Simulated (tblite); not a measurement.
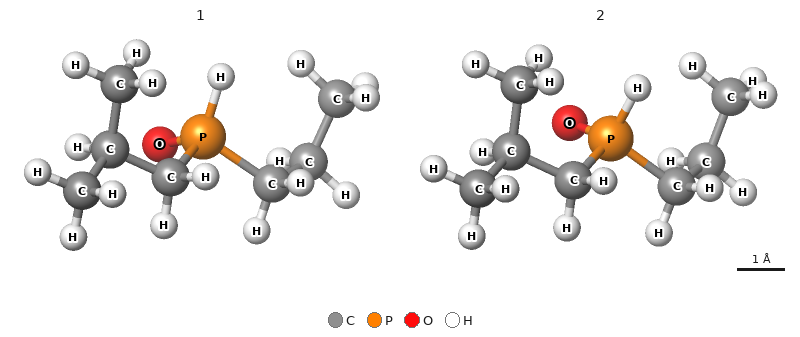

Two geometries of C7H17OP, drawn at one scale. One is the start of a relaxation, the other its converged end. Style: ball-and-stick. Shown from a free direction.

Theory: tblite, GFN2-xTB geometry optimisation, gas phase. 

### Which one is relaxed?

Structure 2 is the relaxed one. The energy falls by 0.277 eV in 72 geometry steps. An H atom moves most after the best rigid fit: 0.63 Å. Largest moves by element: H 0.63 Å, O 0.57 Å, P 0.26 Å, C 0.16 Å. Among the contacts that change: O–P 1.494 → 1.465 Å, H–P 1.413 → 1.395 Å, C–H 1.075 → 1.092 Å, C–H 1.107 → 1.093 Å. Among the angles between lasting bonds that change: O–P–C 108.4° → 114.5°, C–P–H 109.7° → 103.7°, C–P–H 109.3° → 103.6°.

Run time: the GFN2-xTB geometry optimisation behind this (26 atoms in its input) took 0.68 s on one thread of Arm Neoverse V1, with a peak memory of 0.18 GiB. The host was shared, so the time is rough.
